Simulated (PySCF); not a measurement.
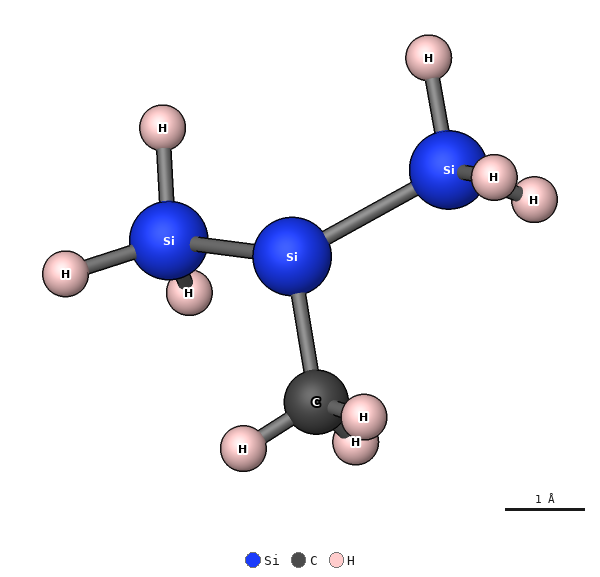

Fig. 1: The input geometry (ball-and-stick view, seen at a tilt).

CH₉Si₃: geometry relaxation

CH₉Si₃, multiplicity 2, SMILES C[Si]([SiH3])[SiH3], computed with PBE0-D3(BJ)/def2-SVP geometry optimisation, gas phase (PySCF 2.14.0).

## Input
```
{"job": {"xc": "PBE0", "basis": "def2-SVP", "d3": "d3bj", "grid": 2, "kind": "geom", "shake": 0.01}, "charge": 0, "multiplicity": 2}
Si     0.100200     0.424889    -0.287814
Si     1.761794     0.468309     1.281432
Si    -0.254977    -1.194606    -1.892227
C     -1.559104     0.816932     0.579909
H      3.033689     0.173317     0.597393
H      1.693439    -0.460921     2.412960
H      1.905533     1.798008     1.901316
H     -1.038572    -0.693956    -3.004579
H      1.075812    -1.546338    -2.412848
H     -0.863140    -2.466492    -1.476481
H     -2.398615     0.998791    -0.121975
H     -1.519003     1.683295     1.240851
H     -1.926846    -0.018599     1.189467
```

The first line tells a small driver script what to run in PySCF; the rest is the geometry in Å.

Hardware: 1 CPU thread, shared host.

Launched with:
```bash
OMP_NUM_THREADS=1 python <driver script> task.json out
```

## Log
```
step   0  E = -911.23177576  max force = 0.023989
step   1  E = -911.23930554  max force = 0.006391
step   2  E = -911.23978226  max force = 0.002791
step   3  E = -911.23992811  max force = 0.000603
step   4  E = -911.23999422  max force = 0.000957
step   5  E = -911.24005098  max force = 0.001261
step   6  E = -911.24007295  max force = 0.000580
step   7  E = -911.24008120  max force = 0.000109
optimisation converged
```

## Trajectory as extended XYZ (Å, eV, eV/Å), 8 frames, from step=0 to step=7
```
13
Properties=species:S:1:pos:R:3:forces:R:3 step=0 energy=-24795.87960
Si    0.1002    0.4249   -0.2878   -1.2336   0.3115   0.3427
Si    1.7618    0.4683    1.2814    0.5976  -0.0668  -0.1733
Si   -0.2550   -1.1946   -1.8922    0.8007  -0.1909   0.2796
C    -1.5591    0.8169    0.5799   -0.5210  -0.0432  -0.4704
H     3.0337    0.1733    0.5974    0.4133  -0.0689  -0.2206
H     1.6934   -0.4609    2.4130   -0.2819  -0.5242   0.4087
H     1.9055    1.7980    1.9013   -0.1417   0.4930   0.0341
H    -1.0386   -0.6940   -3.0046   -0.5474   0.4690  -0.5962
H     1.0758   -1.5463   -2.4129    0.4534  -0.1218  -0.2532
H    -0.8631   -2.4665   -1.4765   -0.3190  -0.3688   0.3796
H    -2.3986    0.9988   -0.1220    0.3477   0.0770  -0.0988
H    -1.5190    1.6833    1.2409    0.1940   0.3375   0.1905
H    -1.9268   -0.0186    1.1895    0.2378  -0.3034   0.1774
13
Properties=species:S:1:pos:R:3:forces:R:3 step=1 energy=-24796.08450
Si    0.0180    0.4694   -0.2599   -0.3287   0.1325   0.0645
Si    1.7864    0.4210    1.2308    0.1838   0.0093   0.0177
Si   -0.1742   -1.2003   -1.8615    0.1944  -0.0521   0.0212
C    -1.6327    0.8657    0.5925   -0.1672  -0.0793   0.0470
H     3.0646    0.1448    0.5129    0.0453  -0.0175  -0.0625
H     1.6445   -0.5963    2.3159   -0.0568  -0.0707   0.0691
H     1.8941    1.7648    1.8741   -0.0093   0.0543   0.0534
H    -1.0169   -0.6994   -2.9799   -0.1466   0.0221  -0.1137
H     1.1749   -1.5267   -2.4079    0.0832   0.0044  -0.0209
H    -0.7685   -2.4692   -1.3411   -0.0839  -0.0416   0.0471
H    -2.4414    1.0516   -0.1301    0.0709   0.0576  -0.1301
H    -1.5687    1.7435    1.2536    0.1037   0.0128  -0.0287
H    -1.9698    0.0138    1.2079    0.1111  -0.0319   0.0358
13
Properties=species:S:1:pos:R:3:forces:R:3 step=2 energy=-24796.09747
Si    0.0034    0.4780   -0.2557   -0.0700   0.0606  -0.0005
Si    1.7902    0.4206    1.2311    0.0916  -0.0139   0.0080
Si   -0.1684   -1.1998   -1.8605    0.0901  -0.0253  -0.0213
C    -1.6422    0.8677    0.5921   -0.1435  -0.0367   0.0339
H     3.0648    0.1478    0.4971   -0.0165  -0.0003  -0.0085
H     1.6397   -0.6138    2.3068   -0.0187  -0.0022  -0.0035
H     1.8987    1.7584    1.8959   -0.0010  -0.0126   0.0116
H    -1.0369   -0.7183   -2.9802   -0.0242  -0.0214   0.0006
H     1.1879   -1.5123   -2.4099   -0.0094   0.0120   0.0054
H    -0.7587   -2.4693   -1.3233   -0.0191   0.0080   0.0070
H    -2.4382    1.0601   -0.1448    0.0495   0.0112  -0.0156
H    -1.5622    1.7491    1.2466    0.0373   0.0035  -0.0146
H    -1.9677    0.0144    1.2123    0.0340   0.0170  -0.0026
13
Properties=species:S:1:pos:R:3:forces:R:3 step=3 energy=-24796.10144
Si   -0.0101    0.4904   -0.2529    0.0188   0.0310  -0.0101
Si    1.7928    0.4153    1.2242   -0.0052  -0.0203  -0.0047
Si   -0.1567   -1.1974   -1.8547    0.0035  -0.0017  -0.0012
C    -1.6576    0.8750    0.5938   -0.0147  -0.0050   0.0057
H     3.0577    0.1454    0.4729   -0.0129   0.0019   0.0006
H     1.6367   -0.6366    2.2834    0.0027   0.0082  -0.0149
H     1.9105    1.7403    1.9130    0.0077  -0.0152   0.0004
H    -1.0449   -0.7450   -2.9738    0.0157  -0.0178   0.0181
H     1.2031   -1.4915   -2.4049   -0.0129   0.0057   0.0045
H    -0.7332   -2.4677   -1.3017    0.0116   0.0067  -0.0025
H    -2.4436    1.0714   -0.1515   -0.0008  -0.0063   0.0111
H    -1.5666    1.7595    1.2424   -0.0019   0.0013  -0.0015
H    -1.9780    0.0235    1.2173   -0.0115   0.0115  -0.0056
13
Properties=species:S:1:pos:R:3:forces:R:3 step=4 energy=-24796.10324
Si   -0.0205    0.5045   -0.2522    0.0264   0.0210  -0.0065
Si    1.7918    0.4082    1.2148   -0.0389  -0.0173  -0.0060
Si   -0.1463   -1.1937   -1.8459   -0.0291   0.0009   0.0116
C    -1.6704    0.8843    0.5952    0.0492   0.0110  -0.0150
H     3.0467    0.1398    0.4472   -0.0032   0.0017   0.0008
H     1.6340   -0.6596    2.2573    0.0092   0.0043  -0.0096
H     1.9251    1.7200    1.9248    0.0092  -0.0081  -0.0017
H    -1.0463   -0.7703   -2.9665    0.0183  -0.0068   0.0109
H     1.2168   -1.4695   -2.3955   -0.0040   0.0017   0.0007
H    -0.7025   -2.4671   -1.2795    0.0193   0.0004  -0.0024
H    -2.4528    1.0812   -0.1531   -0.0187  -0.0097   0.0152
H    -1.5757    1.7706    1.2407   -0.0169  -0.0001   0.0043
H    -1.9896    0.0342    1.2201   -0.0209   0.0008  -0.0022
13
Properties=species:S:1:pos:R:3:forces:R:3 step=5 energy=-24796.10478
Si   -0.0322    0.5252   -0.2533    0.0130   0.0118  -0.0032
Si    1.7875    0.3979    1.2016   -0.0378  -0.0107  -0.0007
Si   -0.1351   -1.1882   -1.8326   -0.0338  -0.0044   0.0141
C    -1.6836    0.8981    0.5958    0.0649   0.0192  -0.0230
H     3.0299    0.1309    0.4139    0.0054   0.0013   0.0001
H     1.6295   -0.6905    2.2218    0.0083  -0.0017  -0.0011
H     1.9451    1.6917    1.9378    0.0056   0.0010  -0.0012
H    -1.0469   -0.8031   -2.9560    0.0076   0.0037  -0.0001
H     1.2325   -1.4391   -2.3820    0.0042   0.0000  -0.0031
H    -0.6577   -2.4673   -1.2481    0.0159  -0.0040   0.0002
H    -2.4665    1.0927   -0.1525   -0.0205  -0.0068   0.0099
H    -1.5906    1.7856    1.2399   -0.0195  -0.0015   0.0063
H    -2.0018    0.0485    1.2212   -0.0132  -0.0079   0.0018
13
Properties=species:S:1:pos:R:3:forces:R:3 step=6 energy=-24796.10538
Si   -0.0365    0.5380   -0.2562    0.0024   0.0060  -0.0039
Si    1.7836    0.3920    1.1949   -0.0142  -0.0058   0.0043
Si   -0.1312   -1.1853   -1.8250   -0.0159  -0.0068   0.0065
C    -1.6874    0.9067    0.5945    0.0298   0.0135  -0.0129
H     3.0212    0.1259    0.3991    0.0052   0.0012   0.0006
H     1.6254   -0.7071    2.2033    0.0029  -0.0029   0.0015
H     1.9547    1.6764    1.9442    0.0005   0.0034  -0.0002
H    -1.0499   -0.8206   -2.9489   -0.0018   0.0044  -0.0024
H     1.2380   -1.4220   -2.3772    0.0035   0.0007  -0.0037
H    -0.6309   -2.4683   -1.2295    0.0072  -0.0031   0.0017
H    -2.4738    1.0977   -0.1512   -0.0088  -0.0024   0.0030
H    -1.5995    1.7938    1.2399   -0.0099  -0.0015   0.0033
H    -2.0036    0.0555    1.2194   -0.0010  -0.0067   0.0022
13
Properties=species:S:1:pos:R:3:forces:R:3 step=7 energy=-24796.10561
Si   -0.0359    0.5439   -0.2595    0.0015   0.0020  -0.0051
Si    1.7815    0.3899    1.1935    0.0024  -0.0024   0.0056
Si   -0.1316   -1.1847   -1.8227   -0.0010  -0.0045  -0.0002
C    -1.6859    0.9104    0.5926   -0.0026   0.0049  -0.0015
H     3.0198    0.1245    0.3982    0.0021   0.0010   0.0012
H     1.6217   -0.7129    2.1978   -0.0010  -0.0016   0.0006
H     1.9559    1.6713    1.9473   -0.0023   0.0020   0.0002
H    -1.0561   -0.8275   -2.9442   -0.0051   0.0015  -0.0001
H     1.2368   -1.4154   -2.3804    0.0001   0.0013  -0.0030
H    -0.6190   -2.4695   -1.2210    0.0013  -0.0012   0.0017
H    -2.4756    1.0984   -0.1507    0.0004   0.0001  -0.0011
H    -1.6023    1.7968    1.2395   -0.0006  -0.0004   0.0003
H    -1.9992    0.0574    1.2170    0.0047  -0.0026   0.0013
```

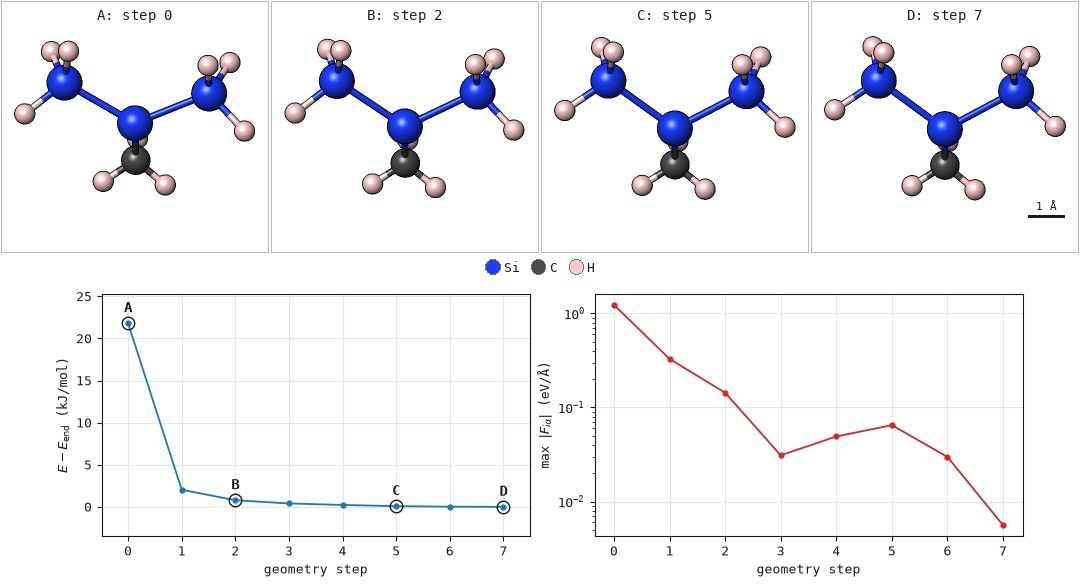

Fig. 2: Frames of the relaxation (ball-and-stick view, seen at a tilt) above the curves, on which the letters mark them (steps are counted from 0).

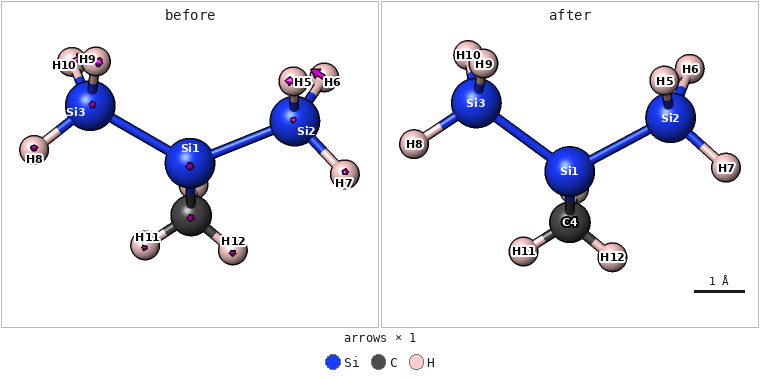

Fig. 3: Before (left) and after (right) the relaxation, at one scale (ball-and-stick view, seen at a tilt). The pink arrows give the displacements, at true length. Over 7 geometry steps the energy falls by 21.8 kJ/mol. Largest force component: 1.2 eV/Å at the start, 0.0056 eV/Å at the end. H10 moves most after the best rigid fit: 0.36 Å. Largest moves by element: H 0.36 Å, Si 0.18 Å, C 0.16 Å. Distances before and after: Si3–H8 1.450 → 1.497 Å, Si1–Si2 2.286 → 2.332 Å, Si1–Si3 2.307 → 2.332 Å, Si2–H5 1.474 → 1.495 Å. Among the angles that change: Si2–Si1–Si3 127.1° → 113.6°, Si1–Si2–H6 118.9° → 112.5°, Si1–Si3–H10 118.3° → 112.3°. (Atoms are counted from 1 in the order of the input.)

## Summary

- outcome: converged
- total energy: −911.240081 hartree
- ⟨S²⟩: 0.754
- dipole moment: 1.11 D
- point group: C1
- wall time: 64 s
- peak memory: 0.6 GiB

Hardware: one thread of Arm Neoverse V2. The machine was shared with other jobs.
